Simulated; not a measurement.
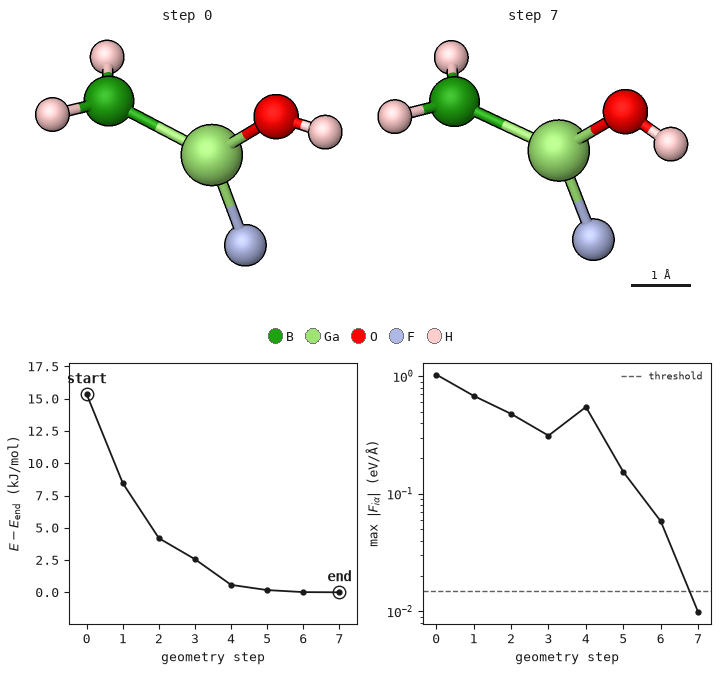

First and last geometry of a relaxation of GaBH3OF, with the history of the run. A ball-and-stick model, seen at a tilt.

The run was meant to prepare an end point of a later path (torsion) calculation, from a guessed geometry; whether the relaxed structure still is that end point isn't judged here.

Level of theory: RKS r2SCAN-D4/def2-SVP.

The input:
```yaml
crystal:
  periodic: [false, false, false]
  atoms:
    - { symbol: B, position_ang: [-0.8489, 1.32281, -0.09084] }
    - { symbol: Ga, position_ang: [-0.00754, -0.55291, -0.03457] }
    - { symbol: O, position_ang: [1.67913, -0.81512, 0.27884] }
    - { symbol: F, position_ang: [-0.89329, -2.08322, -0.28822] }
    - { symbol: H, position_ang: [-0.90755, 1.90733, -1.0956] }
    - { symbol: H, position_ang: [-1.26753, 1.80184, 0.88399] }
    - { symbol: H, position_ang: [2.24569, -1.58073, 0.3464] }
basis:
  gaussian: { orbitals: def2-SVP }
hamiltonian:
  xc: r2scan
  dispersion: d4
relax:
  f_tol: 0.015
  max_steps: 40
```

Run as
```bash
dft run input.yaml --threads 2 --pin off --max-ram 3072MiB --backend cpu --events-out ev --progress --plain --runs-dir out
```

Read the history and describe the run.

Answer. It converged. H7 moves most after the best rigid fit: 0.25 Å. Largest moves by element: H 0.25 Å, O 0.14 Å, F 0.14 Å, Ga 0.10 Å, B 0.02 Å. Some distances before and after: Ga2–O3 1.735 → 1.780 Å, B1–H5 1.164 → 1.205 Å, Ga2–F4 1.786 → 1.767 Å, O3–H7 0.955 → 0.967 Å. Among the angles between lasting bonds that change: Ga2–O3–H7 135.3° → 112.8°, B1–Ga2–O3 122.7° → 126.5°, B1–Ga2–F4 125.1° → 122.7°. After 7 geometry steps the energy has fallen by 15.3 kJ/mol. Largest force component: 1 eV/Å at the start, 0.0099 eV/Å at the end.

Timing: the r2SCAN-D4/def2-SVP relaxation behind this (7 atoms in its input) took 39 s of wall time on 2 threads of Arm Neoverse N1, with a peak memory of 0.16 GiB. The host was shared with other jobs. The program was a development build.
